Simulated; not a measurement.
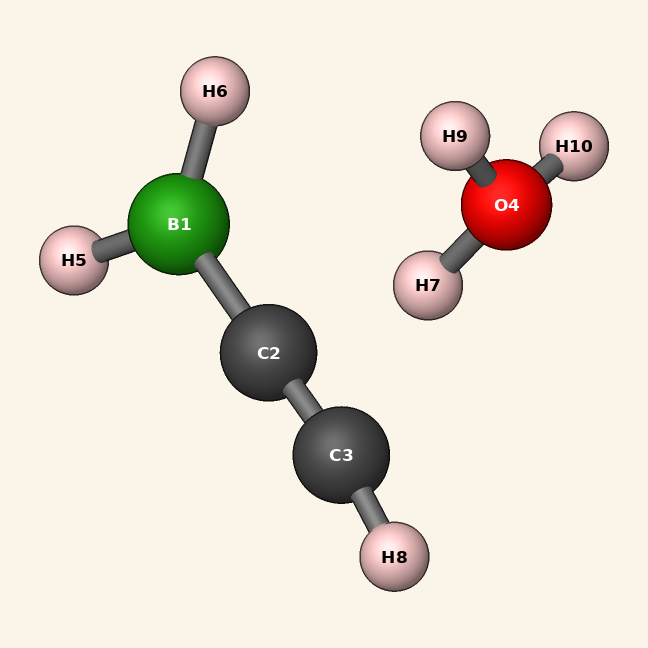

The questions are on Mulliken charges. State: charge +1, singlet. The computed structure is the end point of a PBE0-D4/def2-TZVP optimisation. No frequency run is at hand to confirm it as a minimum. Method: RKS PBE0-D4/def2-TZVP.

Which atom carries the highest charge (most positive or least negative)?

H9, H10 (0.43 e).

And the lowest?

O4 (−0.43 e).

List the Mulliken charges.

| atom | value (e) |
| --- | --- |
| B1 | 0.02 |
| C2 | −0.06 |
| C3 | −0.16 |
| O4 | −0.43 |
| H5 | 0.11 |
| H6 | 0.06 |
| H7 | 0.35 |
| H8 | 0.25 |
| H9 | 0.43 |
| H10 | 0.43 |

Mulliken values depend strongly on the basis set and can even reverse the polarity of a bond.

Time and hardware: the PBE0-D4/def2-TZVP run behind this (10 atoms in its input) took 29 s of wall time on 2 threads of AMD EPYC 7B13. The host was shared, and the program was a development build.
